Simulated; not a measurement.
# Mo/GaN/TaN: predicting the conductance of a thicker barrier

How it was computed: unnamed code, plane waves with PAW datasets, PBE. Interfaces are relaxed in a short slab (with D3(BJ) where the barrier is layered), set between ideal electrode layers that go on as semi-infinite leads, and the zero-bias conductance G at 300 K comes from T(E) on a typed mesh. The error is the largest of the program's estimates from energy step, mesh, the leads' potential steps and neutrality; its separate bound for narrow resonances between the energies solved isn't counted and can be far larger. The lower electrode is Mo (bcc 001), the upper TaN (rock salt 001) and the barrier GaN (zinc blende 001), on a net of side 3.217 Å; d is the distance between the electrodes' last planes.

Runs in hand:

| planes in the barrier | d (Å) | G (S/m²) | error (%) | lead step (meV) |
| --- | --- | --- | --- | --- |
| 5 | 8.93 | 2.51e13 | 56 | 53 |
| 7 | 11.20 | 4.02e12 | 54 | 53 |
| 9 | 13.48 | 8.67e11 | 61 | 53 |
| 11 | 15.75 | 2.13e11 | 52 | 53 |

Task: A further run has 13 planes, d = 18.02 Å. Fit G ∝ exp(−βd) to the rows shown and predict its conductance.

Working: Take y = ln G: 30.86, 29.02, 27.49 and 26.09. The means are d = 12.34 Å and y = 28.36; Σ(Δd Δy) = −18.01 and Σ(Δd)² = 25.86, so the slope is −0.697 Å⁻¹ (β = 0.697 Å⁻¹). At d = 18.02 Å, y = 28.36 − 0.697 × 5.68 = 24.41, or G = 3.98e10 S/m².

**The withheld run.** The run gave 6.40e10 S/m², with an error estimate of 57 % and a lead step of 53 meV. The prediction is 0.621 times that, too low by 38 %. That lies within the runs' own error estimates, carried through the fit.

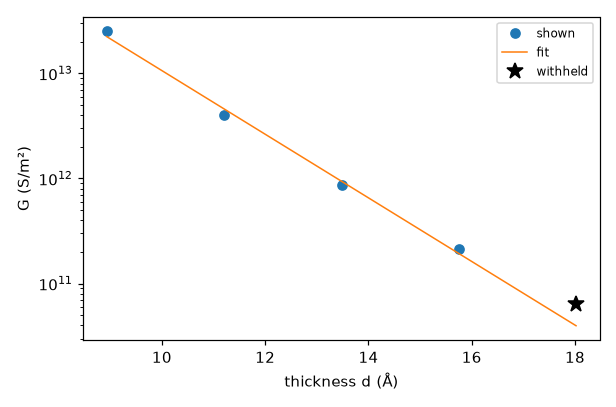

Fit and withheld run.

Caveats: The interfaces are ideal, one cell wide, strained to a common net and relaxed from one registry with their symmetry kept. PBE's gaps are too small, so true decay constants are likely larger where the Fermi level lies deep in a gap. No spin-orbit coupling, phonons, disorder or image charges enter. The rows shown are chosen by tests on error estimates (under 100 to 120 %), lead steps (under 150 meV, though the program warns over 25), intact interfaces and, for fits, a steady trend in the rows shown; the data set holds 414 series of this kind, and not all pass.

Measured cost of this study's runs, whether or not they are used above (PBE, cutoff 420 eV), all on 8 threads of Arm Neoverse V1, shared host:

| run | formula | atoms | k-mesh | wall time |
| --- | --- | --- | --- | --- |
| cell relaxation | Mo | 2 | 10×10×10 | 3 s |
| cell relaxation | TaN | 4 | 10×10×7 | 4.3 s |
| relaxation of atoms | Ta4Ga5Mo4N8 | 21 | 8×8×1 | 6.4 min |
| SCF and transmission | Ta12Ga3Mo11N14 | 40 | 8×8×1 | 12 min |
| SCF and transmission | Ta12Ga4Mo11N15 | 42 | 8×8×1 | 13 min |
| SCF and transmission | Ta12Ga5Mo11N16 | 44 | 8×8×1 | 14 min |
| SCF and transmission | Ta12Ga6Mo11N17 | 46 | 8×8×1 | 15 min |
| SCF and transmission | Ta12Ga7Mo11N18 | 48 | 8×8×1 | 16 min |
